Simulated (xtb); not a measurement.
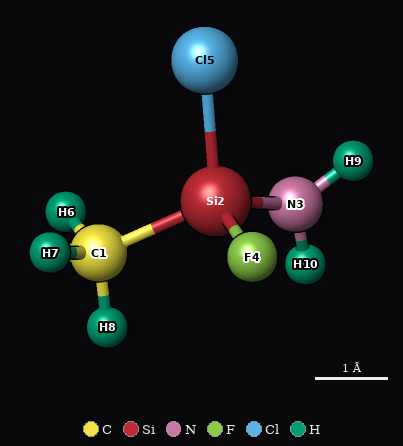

Figure 1. The starting structure (ball-and-stick view, seen at a tilt; atoms are numbered from 1 in the order of the input).

## CH5ClFNSi: geometry relaxation (part 1 of 4)

CH5ClFNSi, computed with GFN2-xTB (xtb 6.7.1).

The geometry comes from this level: PBE0-D4/def2-TZVP.

Log
```
* xtb version 6.7.1
   ID    Z sym.   atoms
    1    6 C      1
    2   14 Si     2
    3    7 N      3
    4    9 F      4
    5   17 Cl     5
    6    1 H      6-10

           -------------------------------------------------
          |                Calculation Setup                |
           -------------------------------------------------

          program call               : xtb mol.xyz -c 0 -u 0 --ohess vtight
          coordinate file            : mol.xyz
          omp threads                :                     1

           -------------------------------------------------
          |                 G F N 2 - x T B                 |
           -------------------------------------------------

      * Hamiltonian:
        H0-scaling (s, p, d)           1.850000    2.230000    2.230000
        zeta-weighting                 0.500000
      * Dispersion:
        s8                             2.700000
        a1                             0.520000
        a2                             5.000000
        s9                             5.000000
      * Repulsion:
        kExp                           1.500000    1.000000
        rExp                           1.000000
      * Coulomb:
        alpha                          2.000000
        third order                    shell-resolved
        anisotropic                    true
        a3                             3.000000
        a5                             4.000000
        cn-shift                       1.200000
        cn-exp                         4.000000
        max-rad                        5.000000

          ...................................................
          :                      SETUP                      :
          :.................................................:
          :  # basis functions                  37          :
          :  # atomic orbitals                  35          :
          :  # shells                           17          :
          :  # electrons                        32          :
          :  max. iterations                   250          :
          :  Hamiltonian                  GFN2-xTB          :
          :  restarted?                      false          :
          :  GBSA solvation                  false          :
          :  PC potential                    false          :
          :  electronic temp.          300.0000000     K    :
          :  accuracy                    1.0000000          :
          :  -> integral cutoff          0.2500000E+02      :
          :  -> integral neglect         0.1000000E-07      :
          :  -> SCF convergence          0.1000000E-05 Eh   :
          :  -> wf. convergence          0.1000000E-03 e    :
          :  Broyden damping             0.4000000          :
          :  net charge                          0          :
          :  unpaired electrons                  0          :
          ...................................................

 iter      E             dE          RMSdq      gap      omega  full diag
   1    -18.8176974 -0.188177E+02  0.592E+00    6.80       0.0  T
   2    -18.8721248 -0.544273E-01  0.272E+00    6.84       1.0  T
   3    -18.8708947  0.123009E-02  0.139E+00    7.59       1.0  T
   4    -18.8800541 -0.915941E-02  0.542E-01    7.04       1.0  T
   5    -18.8815327 -0.147862E-02  0.201E-01    7.17       1.0  T
   6    -18.8815439 -0.111881E-04  0.569E-02    7.17       1.0  T
   7    -18.8815455 -0.159492E-05  0.419E-02    7.18       1.0  T
   8    -18.8815508 -0.536823E-05  0.280E-02    7.16       1.1  T
   9    -18.8815512 -0.342935E-06  0.226E-02    7.16       1.4  T
  10    -18.8815518 -0.625036E-06  0.178E-02    7.17       1.8  T
  11    -18.8815537 -0.190954E-05  0.255E-03    7.16      12.4  T
  12    -18.8815537 -0.210208E-07  0.949E-04    7.16      33.3  T
  13    -18.8815537 -0.232267E-08  0.470E-04    7.16      67.3  T

   *** convergence criteria satisfied after 13 iterations ***

         #    Occupation            Energy/Eh            Energy/eV
      -------------------------------------------------------------
         1        2.0000           -1.0431585             -28.3858
       ...           ...                  ...                  ...
        10        2.0000           -0.4836532             -13.1609
        11        2.0000           -0.4793547             -13.0439
        12        2.0000           -0.4628004             -12.5934
        13        2.0000           -0.4378682             -11.9150
        14        2.0000           -0.4258279             -11.5874
        15        2.0000           -0.4205558             -11.4439
        16        2.0000           -0.4157194             -11.3123 (HOMO)
        17                         -0.1524487              -4.1483 (LUMO)
        18                         -0.1283334              -3.4921
        19                         -0.1140981              -3.1048
        20                         -0.0183382              -0.4990
        21                          0.0148978               0.4054
       ...                                ...                  ...
        35                          0.9216465              25.0793
      -------------------------------------------------------------
                  HL-Gap            0.2632707 Eh            7.1640 eV
             Fermi-level           -0.2840841 Eh           -7.7303 eV

 SCC (total)                   0 d,  0 h,  0 min,  0.007 sec
 SCC setup                      ...        0 min,  0.000 sec (  1.083%)
 Dispersion                     ...        0 min,  0.000 sec (  0.754%)
 classical contributions        ...        0 min,  0.000 sec (  0.293%)
 integral evaluation            ...        0 min,  0.001 sec ( 15.023%)
 iterations                     ...        0 min,  0.004 sec ( 54.236%)
 molecular gradient             ...        0 min,  0.002 sec ( 27.366%)
 printout                       ...        0 min,  0.000 sec (  1.084%)

         :::::::::::::::::::::::::::::::::::::::::::::::::::::
         ::                     SUMMARY                     ::
         :::::::::::::::::::::::::::::::::::::::::::::::::::::
         :: total energy             -18.736495383019 Eh    ::
         :: gradient norm              0.039492573489 Eh/a0 ::
         :: HOMO-LUMO gap              7.163960409944 eV    ::
         ::.................................................::
         :: SCC energy               -18.881545566695 Eh    ::
         :: -> isotropic ES            0.046793369823 Eh    ::
         :: -> anisotropic ES          0.002341383346 Eh    ::
         :: -> anisotropic XC          0.002700430987 Eh    ::
         :: -> dispersion             -0.006334845648 Eh    ::
         :: repulsion energy           0.145050183676 Eh    ::
         :: add. restraining           0.000000000000 Eh    ::
         :: total charge              -0.000000000000 e     ::
         :::::::::::::::::::::::::::::::::::::::::::::::::::::

      -----------------------------------------------------------
     |                   =====================                   |
     |                        A N C O P T                        |
     |                   =====================                   |
     |               Approximate Normal Coordinate               |
     |                Rational Function Optimizer                |
      -----------------------------------------------------------
      -----------------------------------------------------------
     |                   =====================                   |
     |                        A N C O P T                        |
     |                   =====================                   |
     |               Approximate Normal Coordinate               |
     |                Rational Function Optimizer                |
      -----------------------------------------------------------

          ...................................................
          :                      SETUP                      :
          :.................................................:
          :   optimization level         verytight          :
          :   max. optcycles                   200          :
          :   ANC micro-cycles                  20          :
          :   degrees of freedom                24          :
          :.................................................:
          :   RF solver                   davidson          :
          :   write xtbopt.log                true          :
          :   linear?                        false          :
          :   energy convergence         0.1000000E-06 Eh   :
          :   grad. convergence          0.2000000E-03 Eh/α :
          :   maxmium RF displ.          1.0000000          :
          :   Hlow (freq-cutoff)         0.1000000E-01      :
          :   Hmax (freq-cutoff)         5.0000000          :
          :   S6 in model hess.         20.0000000          :
          ...................................................

generating ANC from exact Hessian ...
Using Lindh-Hessian (1995)
 Shifting diagonal of input Hessian by    1.8349282758531003E-003
 Lowest  eigenvalues of input Hessian
    0.000000    0.000000    0.000000    0.000000    0.000000    0.000000
    0.010000    0.011159    0.012377    0.020512    0.022224    0.041722
    0.046419    0.055188    0.065149    0.086881    0.126920    0.128714
 Highest eigenvalues
    1.002817    1.078057    1.097645    1.439071    1.541448    1.888388

........................................................................
.............................. CYCLE    1 ..............................
........................................................................

 iter      E             dE          RMSdq      gap      omega  full diag
   1    -18.8815537 -0.188816E+02  0.422E-04    7.16       0.0  T
   2    -18.8815537 -0.582197E-09  0.221E-04    7.16     143.3  T
   3    -18.8815537 -0.377991E-09  0.138E-04    7.16     228.6  T
     SCC iter.                  ...        0 min,  0.001 sec
     gradient                   ...        0 min,  0.002 sec
 * total energy  :   -18.7364954 Eh     change       -0.6235261E-09 Eh
   gradient norm :     0.0394934 Eh/α   predicted     0.0000000E+00 (-100.00%)
   displ. norm   :     0.1791337 α      lambda       -0.3047927E-02
   maximum displ.:     0.0799999 α      in ANC's #1, #6, #10, ...

........................................................................
.............................. CYCLE    2 ..............................
........................................................................

 iter      E             dE          RMSdq      gap      omega  full diag
   1    -18.8809084 -0.188809E+02  0.433E-01    7.16       0.0  T
   2    -18.8809648 -0.564614E-04  0.268E-01    7.17       1.0  T
   3    -18.8809444  0.203943E-04  0.134E-01    7.11       1.0  T
   4    -18.8809538 -0.937933E-05  0.662E-02    7.16       1.0  T
   5    -18.8809852 -0.314277E-04  0.231E-02    7.14       1.4  T
   6    -18.8809857 -0.477924E-06  0.149E-02    7.14       2.1  T
   7    -18.8809861 -0.392276E-06  0.880E-03    7.14       3.6  T
   8    -18.8809863 -0.208761E-06  0.680E-03    7.14       4.7  T
   9    -18.8809865 -0.145632E-06  0.206E-03    7.14      15.4  T
  10    -18.8809865 -0.615264E-08  0.522E-04    7.14      60.5  T
  11    -18.8809865 -0.156795E-09  0.216E-04    7.14     146.6  T
     SCC iter.                  ...        0 min,  0.003 sec
     gradient                   ...        0 min,  0.002 sec
 * total energy  :   -18.7383036 Eh     change       -0.1808214E-02 Eh
   gradient norm :     0.0159331 Eh/α   predicted    -0.1572867E-02 ( -13.02%)
   displ. norm   :     0.0559833 α      lambda       -0.4169986E-03
   maximum displ.:     0.0388401 α      in ANC's #3, #5, #19, ...

........................................................................
.............................. CYCLE    3 ..............................
........................................................................

 iter      E             dE          RMSdq      gap      omega  full diag
   1    -18.8798238 -0.188798E+02  0.184E-01    7.18       0.0  T
   2    -18.8798377 -0.138865E-04  0.820E-02    7.18       1.0  T
   3    -18.8798370  0.723322E-06  0.372E-02    7.16       1.0  T
   4    -18.8798389 -0.194763E-05  0.236E-02    7.17       1.3  T
   5    -18.8798413 -0.235557E-05  0.337E-03    7.16       9.4  T
   6    -18.8798413 -0.160474E-07  0.213E-03    7.16      14.8  T
   7    -18.8798413 -0.444836E-08  0.115E-03    7.16      27.4  T
   8    -18.8798413 -0.171579E-08  0.876E-04    7.16      36.1  T
   9    -18.8798413 -0.203990E-08  0.365E-04    7.16      86.6  T
     SCC iter.                  ...        0 min,  0.002 sec
     gradient                   ...        0 min,  0.002 sec
 * total energy  :   -18.7385615 Eh     change       -0.2579366E-03 Eh
   gradient norm :     0.0066747 Eh/α   predicted    -0.2091550E-03 ( -18.91%)
   displ. norm   :     0.0401089 α      lambda       -0.8571254E-04
   maximum displ.:     0.0245864 α      in ANC's #1, #3, #6, ...

........................................................................
.............................. CYCLE    4 ..............................
........................................................................

 iter      E             dE          RMSdq      gap      omega  full diag
   1    -18.8790171 -0.188790E+02  0.808E-02    7.15       0.0  T
   2    -18.8790198 -0.267096E-05  0.391E-02    7.15       1.0  T
   3    -18.8790199 -0.128810E-06  0.198E-02    7.15       1.6  T
   4    -18.8790197  0.173937E-06  0.139E-02    7.15       2.3  T
   5    -18.8790205 -0.795490E-06  0.357E-03    7.15       8.9  T
   6    -18.8790206 -0.318396E-07  0.273E-03    7.15      11.6  T
   7    -18.8790206 -0.245148E-07  0.156E-03    7.15      20.3  T
   8    -18.8790206 -0.270919E-08  0.128E-03    7.15      24.7  T
   9    -18.8790206 -0.486520E-08  0.278E-04    7.15     113.6  T
  10    -18.8790206 -0.661551E-10  0.884E-05    7.15     357.8  T
     SCC iter.                  ...        0 min,  0.002 sec
     gradient                   ...        0 min,  0.002 sec
 * total energy  :   -18.7386145 Eh     change       -0.5298491E-04 Eh
   gradient norm :     0.0035266 Eh/α   predicted    -0.4292474E-04 ( -18.99%)
   displ. norm   :     0.0210621 α      lambda       -0.2268980E-04
   maximum displ.:     0.0113586 α      in ANC's #7, #6, #8, ...

........................................................................
.............................. CYCLE    5 ..............................
........................................................................

 iter      E             dE          RMSdq      gap      omega  full diag
   1    -18.8788526 -0.188789E+02  0.395E-02    7.15       0.0  T
   2    -18.8788534 -0.832658E-06  0.220E-02    7.16       1.4  T
   3    -18.8788535 -0.776826E-07  0.136E-02    7.16       2.3  T
   4    -18.8788534  0.888920E-07  0.618E-03    7.16       5.1  T
   5    -18.8788535 -0.106538E-06  0.190E-03    7.15      16.6  T
   6    -18.8788535 -0.635920E-08  0.982E-04    7.16      32.2  T
   7    -18.8788535 -0.205763E-08  0.494E-04    7.16      64.0  T
     SCC iter.                  ...        0 min,  0.002 sec
     gradient                   ...        0 min,  0.002 sec
 * total energy  :   -18.7386297 Eh     change       -0.1521407E-04 Eh
   gradient norm :     0.0015863 Eh/α   predicted    -0.1135079E-04 ( -25.39%)
   displ. norm   :     0.0277293 α      lambda       -0.9165190E-05
   maximum displ.:     0.0131379 α      in ANC's #8, #3, #4, ...

........................................................................
.............................. CYCLE    6 ..............................
........................................................................

 iter      E             dE          RMSdq      gap      omega  full diag
   1    -18.8788682 -0.188789E+02  0.308E-02    7.16       0.0  T
   2    -18.8788689 -0.769390E-06  0.182E-02    7.16       1.7  T
   3    -18.8788690 -0.523714E-07  0.123E-02    7.16       2.6  T
   4    -18.8788690  0.256980E-07  0.350E-03    7.16       9.0  T
   5    -18.8788690 -0.274703E-07  0.202E-03    7.16      15.7  T
   6    -18.8788690 -0.118863E-07  0.684E-04    7.16      46.2  T
   7    -18.8788690 -0.688601E-09  0.338E-04    7.16      93.5  T
     SCC iter.                  ...        0 min,  0.002 sec
     gradient                   ...        0 min,  0.002 sec
 * total energy  :   -18.7386356 Eh     change       -0.5902598E-05 Eh
   gradient norm :     0.0012081 Eh/α   predicted    -0.4585930E-05 ( -22.31%)
   displ. norm   :     0.0116072 α      lambda       -0.1775431E-05
   maximum displ.:     0.0065147 α      in ANC's #1, #2, #3, ...
```

The xtb run behind this (10 atoms in its input) took 0.39 s of wall time on one thread of Intel Xeon Platinum 8488C (Sapphire Rapids). The command was `xtb mol.xyz -c 0 -u 0 --ohess vtight | tee run.log`. The host was shared, so the time is rough.
